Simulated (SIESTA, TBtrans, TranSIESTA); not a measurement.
## 7 atomic layers of AlAs(001), As-terminated, between Pd(100) leads (relaxed at zero bias, lead layers held): electron transport

A study of how the conductance of 7 atomic layers of AlAs(001), As-terminated, between Pd(100) leads (relaxed at zero bias, lead layers held) changes with the level of theory. The current runs along the third cell vector; the first and last atoms are layers of the leads.

Main program and level: SIESTA 5.4.2, TranSIESTA 5.4.2 and TBtrans 5.4.2; PBE, numerical atomic orbitals (DZP), PseudoDojo norm-conserving files converted to PSML; other levels are named step by step, in the first sound run; inputs show where later runs differ.

In doubt: a PseudoDojo file used here is known to give poor structures and forces, which bears on pressures, cells, forces and phonons.

**1. Set-up**

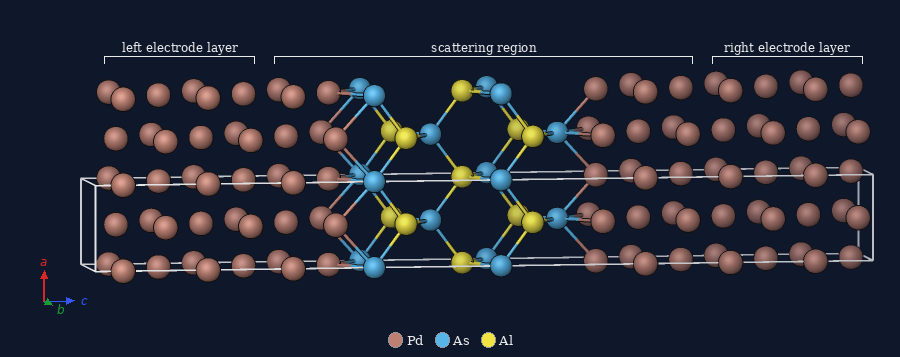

The cell as given, from the side, with the c axis across the page (palladium pink, arsenic blue, aluminium yellow). 2×1×1 cells are drawn. Some periodic images of atoms are drawn too.

The cell holds 33 atoms: 26 Pd, 4 As and 3 Al. Cell: a = 3.940 Å, b = 3.940 Å, c = 36.023 Å, α = 90.0°, β = 90.0°, γ = 90.0°. Regions: left electrode layer, 8 atoms (8 Pd); scattering region, 17 atoms (10 Pd, 4 As and 3 Al); right electrode layer, 8 atoms (8 Pd). The structure's axis is c.

**2. Relaxing the channel**

The cell was put together by a script, and a conductance hangs on how the channel binds, so the channel relaxes first, in a cell of fixed length. The input lists the atoms that are held; the electrode layers are among them, since they must match the electrode run.

RELAX.fdf

```
SystemLabel RELAX
NumberOfAtoms 33
NumberOfSpecies 3
%block ChemicalSpeciesLabel
  1 46 Pd
  2 33 As
  3 13 Al
%endblock ChemicalSpeciesLabel
LatticeConstant 1.0 Ang
%block LatticeVectors
  3.940000 0.000000 0.000000
  0.000000 3.940000 0.000000
  0.000000 0.000000 36.023043
%endblock LatticeVectors
AtomicCoordinatesFormat Ang
%block AtomicCoordinatesAndAtomicSpecies
  0.000000 0.000000 0.985000 1
  1.970000 1.970000 0.985000 1
  1.970000 0.000000 2.955000 1
  0.000000 1.970000 2.955000 1
  0.000000 0.000000 4.925000 1
  1.970000 1.970000 4.925000 1
  1.970000 0.000000 6.895000 1
  0.000000 1.970000 6.895000 1
  0.000000 0.000000 8.865000 1
  1.970000 1.970000 8.865000 1
  1.970000 0.000000 10.835000 1
  0.000000 1.970000 10.835000 1
  0.000000 0.000000 12.622372 2
  1.970000 0.000000 14.090422 3
  1.970000 1.970000 15.558472 2
  0.000000 1.970000 17.026521 3
  0.000000 0.000000 18.494571 2
  1.970000 0.000000 19.962621 3
  1.970000 1.970000 21.430670 2
  1.970000 0.000000 23.218043 1
  0.000000 1.970000 23.218043 1
  0.000000 0.000000 25.188043 1
  1.970000 1.970000 25.188043 1
  1.970000 0.000000 27.158043 1
  0.000000 1.970000 27.158043 1
  0.000000 0.000000 29.128043 1
  1.970000 1.970000 29.128043 1
  1.970000 0.000000 31.098043 1
  0.000000 1.970000 31.098043 1
  0.000000 0.000000 33.068043 1
  1.970000 1.970000 33.068043 1
  1.970000 0.000000 35.038043 1
  0.000000 1.970000 35.038043 1
%endblock AtomicCoordinatesAndAtomicSpecies
XC.Functional GGA
XC.Authors PBE
PAO.BasisSize DZP
PAO.EnergyShift 0.01 Ry
PAO.SplitNorm 0.15
Mesh.Cutoff 250 Ry
ElectronicTemperature 800 K
Spin non-polarized
MaxSCFIterations 70
SCF.MustConverge true
SCF.DM.Tolerance 0.001
SCF.H.Tolerance 0.01 eV
SCF.Mixer.Method Pulay
SCF.Mixer.Weight 0.05
SCF.Mixer.History 10
WriteMullikenPop 1
%block kgrid.MonkhorstPack
  5 0 0 0.0
  0 5 0 0.0
  0 0 1 0.0
%endblock kgrid.MonkhorstPack
Diag.ParallelOverK true
MD.TypeOfRun Broyden
MD.Steps 16
MD.MaxForceTol 0.08 eV/Ang
MD.MaxDispl 0.15 Ang
Geometry.Must.Converge false
WriteForces true
WriteMDXmol true
%block Geometry.Constraints
  atom [1 -- 8]
  atom [26 -- 33]
%endblock Geometry.Constraints
```

Launch:

```console
> OMP_NUM_THREADS=1 mpirun -n 4 siesta RELAX.fdf > relax.out
```

The log of the run:

```text
[set-up: chosen lines alone; mixer, timer, moment and ruler lines and repeats of a warning are left out throughout]
                           *  WELCOME TO SIESTA  *
reinit: Reading from file RELAX.fdf
reinit: System Label: RELAX
Semicore shell(s) with  8 electrons included in the valence for Pd
Semicore shell(s) with 10 electrons included in the valence for As
%block PAO.Basis                 # Define Basis set
# WARNING: This information might be incomplete!
Pd                    5                    # Species label, number of l-shells
 n=4   0   1                         # n, l, Nzeta
   2.568
   1.000
 n=5   0   2                         # n, l, Nzeta
   7.504      5.540
   1.000      1.000
 n=4   1   1                         # n, l, Nzeta
   2.914
   1.000
 n=5   1   1                         # n, l, Nzeta
   7.504
   1.000
 n=4   2   2                         # n, l, Nzeta
   4.908      3.224
   1.000      1.000
As                    4                    # Species label, number of l-shells
 n=4   0   2                         # n, l, Nzeta
   4.878      3.442
   1.000      1.000
 n=4   1   2                         # n, l, Nzeta
   6.330      4.543
   1.000      1.000
 n=3   2   1                         # n, l, Nzeta
   2.547
   1.000
 n=4   2   1                         # n, l, Nzeta
   6.330
   1.000
Al                    2                    # Species label, number of l-shells
 n=3   0   2                         # n, l, Nzeta
   6.130      4.449
   1.000      1.000
 n=3   1   2 P   1                   # n, l, Nzeta, Polarization, NzetaPol
   7.969      5.883
   1.000      1.000
%endblock PAO.Basis
siesta: System type = bulk
initatomlists: Number of atoms, orbitals, and projectors:     33   605   594
redata: Spin configuration                          = none
redata: Mesh Cutoff                                 =   250.0000 Ry
redata: Max. number of SCF Iter                     =       70
Total number of electrons:   537.000000
siesta: k-grid: Number of k-points = 13
  [ 1 -- 8 ]
  [ 26 -- 33 ]
                        Begin Broyden opt. move =      0
Attempting to read DM from file... Failed...
InitMesh: MESH = 40 x 40 x 360 = 576000
InitMesh: Mesh cutoff (required, used) =   250.000   276.024 Ry
[...]
iscf     Eharris(eV)        E_KS(eV)     FreeEng(eV)     dDmax    Ef(eV) dHmax(eV)
   scf:    1  -107232.065816  -107487.203437  -107487.964132  1.315248 -4.790447 52.403945
   scf:    2   -87794.653854  -101360.524189  -101360.925579  0.578879 -3.403371579.854572
   scf:    3  -105862.828900  -107411.046251  -107411.788122  0.545598 -4.554698 74.973888
   scf:    4  -107536.177689  -107557.902469  -107558.738202  0.140445 -4.710718  6.201043
   scf:    5  -107556.857847  -107557.406632  -107558.242527  0.003350 -4.708739  7.401736
   scf:    6  -107548.720483  -107554.634390  -107555.469706  0.013099 -4.712946 15.960444
   scf:    7  -107562.214927  -107560.732899  -107561.576414  0.038262 -4.748653  3.255722
   scf:    8  -107560.454625  -107561.492694  -107562.344640  0.052163 -4.824289  4.849321
   scf:    9  -107560.924927  -107561.494549  -107562.347499  0.024587 -4.876053  6.383032
   scf:   10  -107562.407147  -107562.202989  -107563.057818  0.036742 -4.980845  4.975095
   scf:   11  -107563.502396  -107562.975762  -107563.827767  0.011238 -5.032539  2.450503
   scf:   12  -107563.320174  -107563.249138  -107564.099091  0.004327 -5.053014  0.601363
[... 91 or more further cycles, with the geometry moves between them ...]
   scf:    2  -100303.741526  -105147.723311  -105148.152142  0.334077 -4.396325371.030361
   scf:    3  -107612.559975  -107563.131160  -107563.961332  0.331452 -5.032467  4.339195
   scf:    4  -107562.877862  -107563.239223  -107564.068657  0.005281 -5.034348  3.610772
   scf:    5  -107563.480015  -107563.542710  -107564.373432  0.005208 -5.032137  0.647766
   scf:    6  -107563.528975  -107563.539662  -107564.370066  0.001240 -5.032906  0.760545
   scf:    7  -107563.542531  -107563.545813  -107564.376170  0.000889 -5.033261  0.560849
   scf:    8  -107563.553021  -107563.551349  -107564.381707  0.000615 -5.033539  0.111847
   scf:    9  -107563.548274  -107563.550956  -107564.381266  0.000382 -5.034302  0.218048
   scf:   10  -107563.550967  -107563.551809  -107564.382143  0.000320 -5.034369  0.072938
   scf:   11  -107563.550820  -107563.551653  -107564.382010  0.000207 -5.034392  0.108641
   scf:   12  -107563.551587  -107563.551860  -107564.382221  0.000178 -5.034347  0.042884
   scf:   13  -107563.551905  -107563.551901  -107564.382260  0.000049 -5.034353  0.002808
SCF Convergence by DM+H criterion
max |DM_out - DM_in|         :     0.0000486947
max |H_out - H_in|      (eV) :     0.0028080404
SCF cycle converged after 13 iterations
[...]
siesta: E_KS(eV) =          -107563.5519
[...]
Max    0.069978    constrained
[...]
outcoor: Relaxed atomic coordinates (Ang):
[...]
siesta: Final energy (eV):
siesta:  Band Struct. =  -17068.784183
siesta:       Kinetic =   40481.630006
siesta:       Hartree =  158057.554488
siesta:         Edftu =       0.000000
siesta:       Eso     =       0.000000
siesta:    Ext. field =       0.000000
siesta:         Exch. =  -16642.128915
siesta:         Corr. =    -992.167719
siesta:     Bulk bias =       0.000000
siesta:   Exch.-corr. =  -17634.296634
siesta:  Ion-electron = -359460.769710
siesta:       Ion-ion =   70992.329950
siesta:       Ekinion =       0.000000
siesta: D3 dispersion =       0.000000
siesta:         Total = -107563.551901
siesta:         Fermi =      -5.034353
[...]
WARNING: BASIS_ENTHALPY and BASIS_HARRIS_ENTHALPY files are deprecated. They will be removed in future releases.
[...]
Job completed
Job completed
```

It took 10 min on 4 MPI ranks of Arm Neoverse V1, shared host; peak memory 1.4 GiB.

The steps of the relaxation:

```csv
step,energy less that of the first step (eV)
1,0.0000
2,-0.1091
3,-0.2745
4,-0.2797
5,-0.2890
```

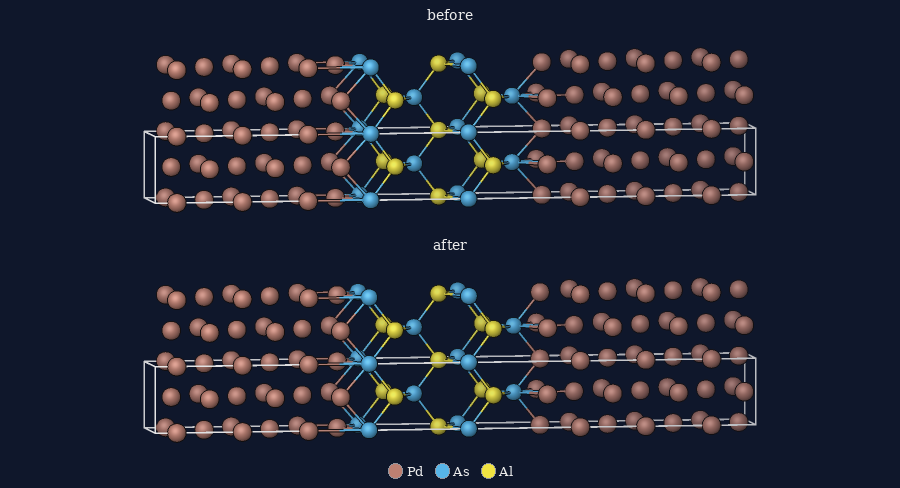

Before and after, at one scale.

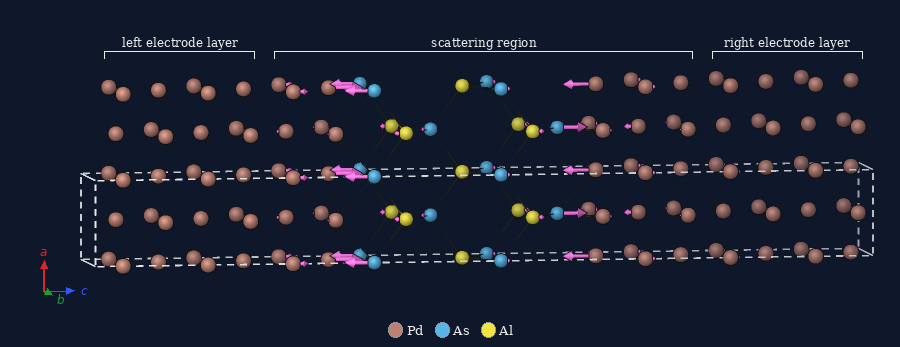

Displacements in the relaxation, exaggerated; the longest in the cell stands for 0.11 Å. 2×1×1 cells are drawn. Some periodic images of atoms are drawn too.

The atoms that moved most (Å):

```csv
atom,dx,dy,dz,length
Pd12,0.000,0.000,0.109,0.109
Pd21,0.000,0.000,-0.107,0.107
As19,0.000,0.000,0.096,0.096
As13,0.000,0.000,-0.096,0.096
Pd9,0.000,0.000,0.035,0.035
Pd23,0.000,0.000,-0.034,0.034
Al14,0.000,0.000,-0.025,0.025
Al18,0.000,0.000,0.024,0.024
```

Final coordinates:

```xyz
33
Lattice="3.9400 0.0000 0.0000 0.0000 3.9400 0.0000 0.0000 0.0000 36.0230" Properties=species:S:1:pos:R:3 pbc="T T T"
Pd    0.0000    0.0000    0.9850
Pd    1.9700    1.9700    0.9850
Pd    1.9700    0.0000    2.9550
Pd    0.0000    1.9700    2.9550
Pd    0.0000    0.0000    4.9250
Pd    1.9700    1.9700    4.9250
Pd    1.9700    0.0000    6.8950
Pd    0.0000    1.9700    6.8950
Pd    0.0000    0.0000    8.9002
Pd    1.9700    1.9700    8.8508
Pd    1.9700    0.0000   10.8258
Pd    0.0000    1.9700   10.9439
As    0.0000    0.0000   12.5268
Al    1.9700    0.0000   14.0657
As    1.9700    1.9700   15.5433
Al    0.0000    1.9700   17.0260
As    0.0000    0.0000   18.5092
Al    1.9700    0.0000   19.9870
As    1.9700    1.9700   21.5268
Pd    1.9700    0.0000   23.2290
Pd    0.0000    1.9700   23.1108
Pd    0.0000    0.0000   25.2033
Pd    1.9700    1.9700   25.1545
Pd    1.9700    0.0000   27.1489
Pd    0.0000    1.9700   27.1632
Pd    0.0000    0.0000   29.1280
Pd    1.9700    1.9700   29.1280
Pd    1.9700    0.0000   31.0980
Pd    0.0000    1.9700   31.0980
Pd    0.0000    0.0000   33.0680
Pd    1.9700    1.9700   33.0680
Pd    1.9700    0.0000   35.0380
Pd    0.0000    1.9700   35.0380
```

Numbers from this step:

| Item | Value |
| --- | --- |
| free energy | -107564.3823 eV |
| Fermi energy | -5.034 eV |
| orbitals | 605 |
| largest force component on a free atom | 0.06998 eV/Å |
| geometry steps | 6 |

The path lists 5 of the run's 6 geometries; the energy of the last one is missing from the table. From the first geometry to the last the energy changes by -0.290 eV.

**3. Bulk run of the lead**

This step: PBE, numerical atomic orbitals (DZP), PseudoDojo norm-conserving files converted to PSML; periodic bulk run (SIESTA 5.4.2).

System of this step: principal layer of the lead. The structure is cubic, space group Fm-3m (No. 225). Conventional cell: a = 3.940 Å, b = 3.940 Å, c = 3.940 Å, α = 90.00°, β = 90.00°, γ = 90.00°. Nearest to Pd lie 12 Pd at 2.79 Å.

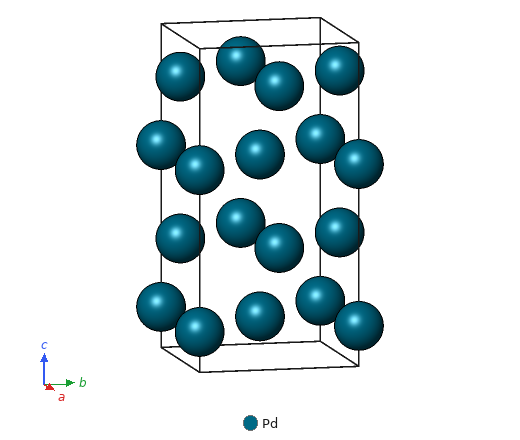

The cell of this step (palladium blue). Some periodic images of atoms are drawn too.

The half-infinite leads enter through self-energies, which come from the Hamiltonian of one bulk principal layer. This run also gives the lead's Fermi level, to which the junction is matched.

ELEC.fdf

```
SystemLabel ELEC
NumberOfAtoms 8
NumberOfSpecies 3
%block ChemicalSpeciesLabel
  1 46 Pd
  2 33 As
  3 13 Al
%endblock ChemicalSpeciesLabel
LatticeConstant 1.0 Ang
%block LatticeVectors
  3.940000 0.000000 0.000000
  0.000000 3.940000 0.000000
  0.000000 0.000000 7.880000
%endblock LatticeVectors
AtomicCoordinatesFormat Ang
%block AtomicCoordinatesAndAtomicSpecies
  0.000000 0.000000 0.985000 1
  1.970000 1.970000 0.985000 1
  1.970000 0.000000 2.955000 1
  0.000000 1.970000 2.955000 1
  0.000000 0.000000 4.925000 1
  1.970000 1.970000 4.925000 1
  1.970000 0.000000 6.895000 1
  0.000000 1.970000 6.895000 1
%endblock AtomicCoordinatesAndAtomicSpecies
XC.Functional GGA
XC.Authors PBE
PAO.BasisSize DZP
PAO.EnergyShift 0.01 Ry
PAO.SplitNorm 0.15
Mesh.Cutoff 300 Ry
ElectronicTemperature 300 K
Spin non-polarized
MaxSCFIterations 200
SCF.MustConverge true
SCF.DM.Tolerance 0.0001
SCF.H.Tolerance 0.001 eV
SCF.Mixer.Method Pulay
SCF.Mixer.Weight 0.05
SCF.Mixer.History 10
WriteMullikenPop 1
%block kgrid.MonkhorstPack
  8 0 0 0.0
  0 8 0 0.0
  0 0 12 0.0
%endblock kgrid.MonkhorstPack
Diag.ParallelOverK true
TS.HS.Save true
TS.DE.Save true
```

Launch:

```console
> OMP_NUM_THREADS=1 mpirun -n 4 siesta ELEC.fdf > dzp.lead.out
```

The log of the run:

```text
[set-up: chosen lines alone; mixer, timer, moment and ruler lines and repeats of a warning are left out throughout]
                           *  WELCOME TO SIESTA  *
reinit: Reading from file ELEC.fdf
reinit: System Label: ELEC
Semicore shell(s) with  8 electrons included in the valence for Pd
Semicore shell(s) with 10 electrons included in the valence for As
%block PAO.Basis                 # Define Basis set
# WARNING: This information might be incomplete!
Pd                    5                    # Species label, number of l-shells
 n=4   0   1                         # n, l, Nzeta
   2.568
   1.000
 n=5   0   2                         # n, l, Nzeta
   7.504      5.540
   1.000      1.000
 n=4   1   1                         # n, l, Nzeta
   2.914
   1.000
 n=5   1   1                         # n, l, Nzeta
   7.504
   1.000
 n=4   2   2                         # n, l, Nzeta
   4.908      3.224
   1.000      1.000
As                    4                    # Species label, number of l-shells
 n=4   0   2                         # n, l, Nzeta
   4.878      3.442
   1.000      1.000
 n=4   1   2                         # n, l, Nzeta
   6.330      4.543
   1.000      1.000
 n=3   2   1                         # n, l, Nzeta
   2.547
   1.000
 n=4   2   1                         # n, l, Nzeta
   6.330
   1.000
Al                    2                    # Species label, number of l-shells
 n=3   0   2                         # n, l, Nzeta
   6.130      4.449
   1.000      1.000
 n=3   1   2 P   1                   # n, l, Nzeta, Polarization, NzetaPol
   7.969      5.883
   1.000      1.000
%endblock PAO.Basis
siesta: System type = bulk
initatomlists: Number of atoms, orbitals, and projectors:      8   152   144
redata: Spin configuration                          = none
redata: Mesh Cutoff                                 =   300.0000 Ry
redata: Max. number of SCF Iter                     =      200
Total number of electrons:   144.000000
siesta: k-grid: Number of k-points = 424
Attempting to read DM from file... Failed...
InitMesh: MESH = 48 x 48 x 90 = 207360
InitMesh: Mesh cutoff (required, used) =   300.000   360.524 Ry
[...]
iscf     Eharris(eV)        E_KS(eV)     FreeEng(eV)     dDmax    Ef(eV) dHmax(eV)
   scf:    1   -29450.066745   -29485.292289   -29485.331885  0.466571 -4.824968  2.659064
   scf:    2   -29486.029108   -29485.668582   -29485.708199  0.018758 -4.911695  2.321378
   scf:    3   -29487.309479   -29486.851105   -29486.894308  0.125806 -5.512921  0.027051
   scf:    4   -29486.844147   -29486.848242   -29486.892102  0.005801 -5.543916  0.088212
   scf:    5   -29486.850481   -29486.850116   -29486.894755  0.006351 -5.534620  0.002425
   scf:    6   -29486.848281   -29486.849373   -29486.894194  0.002843 -5.549142  0.050518
   scf:    7   -29486.850560   -29486.850156   -29486.894755  0.002949 -5.534422  0.003205
   scf:    8   -29486.850127   -29486.850142   -29486.894756  0.000171 -5.535401  0.000379
mix: Pulay -- inversion failed, > SVD [rank/size] 4 / 7
   scf:    9   -29486.850152   -29486.850147   -29486.894757  0.000037 -5.535517  0.000171
SCF Convergence by DM+H criterion
max |DM_out - DM_in|         :     0.0000367670
max |H_out - H_in|      (eV) :     0.0001705809
SCF cycle converged after 9 iterations
[...]
siesta: E_KS(eV) =           -29486.8501
[...]
Max    0.006461    constrained
[...]
siesta: Final energy (eV):
siesta:  Band Struct. =   -4726.571936
siesta:       Kinetic =    9874.526635
siesta:       Hartree =    5747.681278
siesta:         Edftu =       0.000000
siesta:       Eso     =       0.000000
siesta:    Ext. field =       0.000000
siesta:         Exch. =   -4340.853594
siesta:         Corr. =    -261.008606
siesta:     Bulk bias =       0.000000
siesta:   Exch.-corr. =   -4601.862201
siesta:  Ion-electron =  -22291.705460
siesta:       Ion-ion =  -18215.490399
siesta:       Ekinion =       0.000000
siesta: D3 dispersion =       0.000000
siesta:         Total =  -29486.850147
siesta:         Fermi =      -5.535517
[...]
WARNING: BASIS_ENTHALPY and BASIS_HARRIS_ENTHALPY files are deprecated. They will be removed in future releases.
[...]
Mulliken Atomic Populations:
Atom #   charge [q] valence [e]  Species
     1     0.000000   18.000000  Pd
     2     0.000000   18.000000  Pd
     3     0.000000   18.000000  Pd
     4     0.000000   18.000000  Pd
     5    -0.000000   18.000000  Pd
     6    -0.000000   18.000000  Pd
     7    -0.000000   18.000000  Pd
     8    -0.000000   18.000000  Pd
--------------------
 Total    -0.000000
[...]
Job completed
Job completed
```

It took 31 s on 4 MPI ranks; peak memory 0.89 GiB.

Numbers from this step:

- free energy: -29486.8948 eV
- Fermi energy: -5.536 eV
- orbitals: 152
- largest coupling past the next principal layer: 0 eV

SIESTA lists orbital radii in bohr. The longest on the lead's atoms, 7.50 bohr, is 3.97 Å, so two such orbitals overlap up to 7.94 Å; the nearest atoms of layers two apart are 10.05 Å apart. The projectors of the pseudopotentials let the Hamiltonian reach a little farther than the overlap.

The open system couples each principal layer to its neighbours alone. The stored Hamiltonian has no element past the next layer.

(Part 1 of 3 ends here.)

[Logs are printed without paths, hosts, clocks, repeated set-up lines and the standing remarks that a program may print on its own settings, such as how far it seeks lower states.]

[Hosts, paths, dates, database ids (printed as entryN), source tags and the programs' standing remarks are cut or masked in the printed files.]

[The hand estimate by Mott's formula is printed only where it lies within 25 % of the full integral.]
